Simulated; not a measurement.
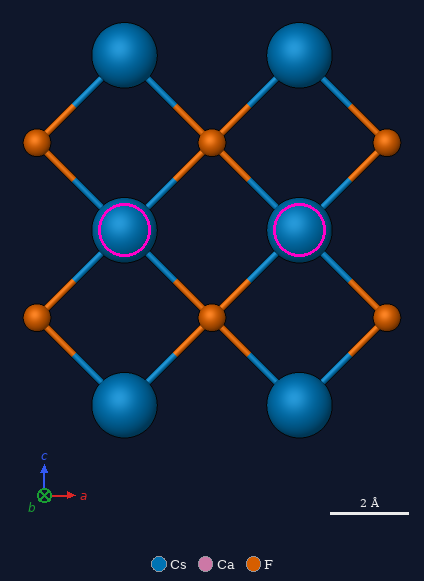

Perfect CsCaF3. Style: ball-and-stick. Shown: the atoms within 5.4 Å of one point, in a slice 4.2 Å thick across the line of sight, along the b axis.

Method: DFT, PBEsol, PAW, plane waves. (plane-wave cutoff 420 eV; k-point mesh 1 × 1 × 1; mesh shifted by (0.25, 0.25, 0.25); no spin polarisation) Fermi-Dirac smearing of 0.01 eV. The axes drawn are those of the host's conventional cell.

Two caesium atoms are replaced by germanium, the two sites 4.5 Å apart at the ringed places, in charge state 0. The supercell has 40 sites, and the atoms are relaxed at the host's cell.

### Predict the relaxed surroundings of the defect.

One site: in the host the Cs atom has 12 F at 3.18 Å; the Ge atom ends with 2 F at 2.03 to 2.14 Å. The other site: in the host the Cs atom has 12 F at 3.18 Å; the Ge atom ends with 3 F at 2.02 to 2.27 Å. Of the host's atoms, a fluorine atom moves furthest from its site, by 0.72 Å. The Ge atom itself moves about 0.83 Å from where it was put, the exact value depending on how a shift of the host is counted. The Ge atom itself moves about 1.70 Å from where it was put, the exact value depending on how a shift of the host is counted.

The relaxed defect, seen from the same direction:

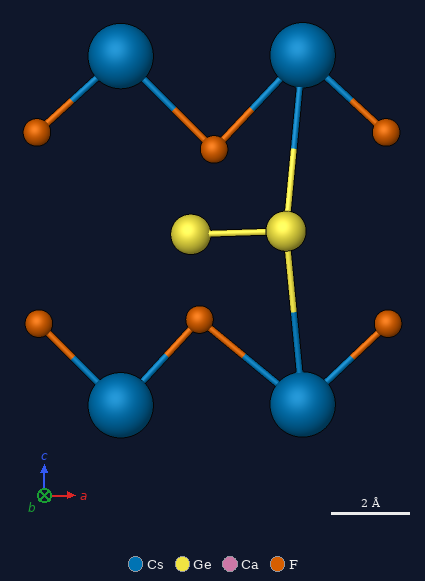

Timing: the PBEsol relaxation behind this (40 atoms in its input) took 20 s of wall time on one NVIDIA GB300 GPU, with 8 threads of Arm Neoverse V2. Launch command: `dft run in.yaml --threads 8 --pin off --max-ram 118750MiB --runs-dir r --events-out ev --progress --plain --backend cuda --devices 0,`. The machine was shared, so the time is rough. The program was a development build.
